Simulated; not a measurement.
# Ba on Pb(100): the work function

The potential energy of an electron, averaged over planes parallel to the surface, for a clean slab of Pb(100) and one with Ba on its upper face (PBE). Zero is each slab's Fermi level.

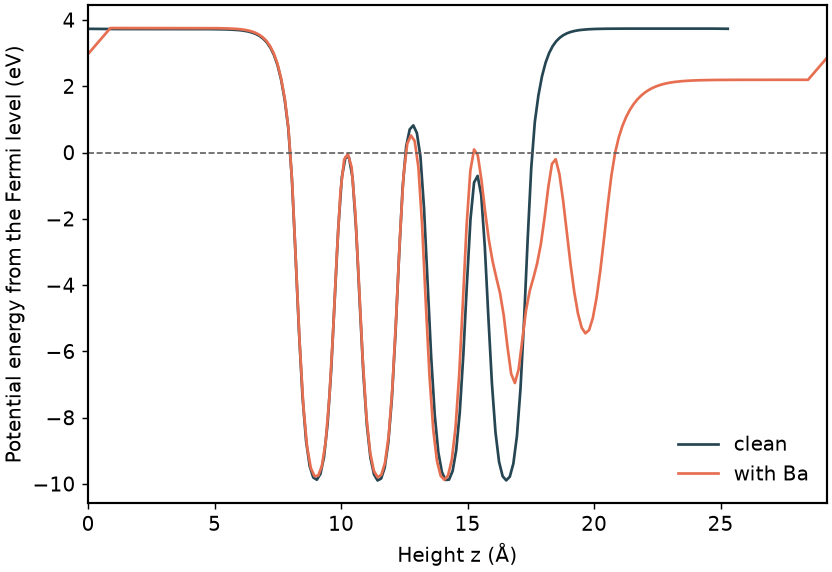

There is one Ba atom to 24.5 Å² of surface. Ba lowers the work function of the covered face from 3.74 to 2.20 eV; the bare lower face of the same slab stays at 3.76 eV. A drop means that the layer carries a dipole with its positive end outwards, of 0.21 e Å for each adsorbate. The slopes at the cell's edges are the counter-step of the dipole correction.

Values given without a source come from calculations.

Run times and hardware (PBE, cutoff 420 eV), all on 4 threads of Arm Neoverse V1, shared host:

| run | formula | atoms | k-mesh | wall time |
| --- | --- | --- | --- | --- |
| relaxation of atoms | Pb | 4 | 9×9×1 | 9.6 s |
| relaxation of atoms and DOS | BaPb8 | 18 | 5×5×1 | 7.6 min |
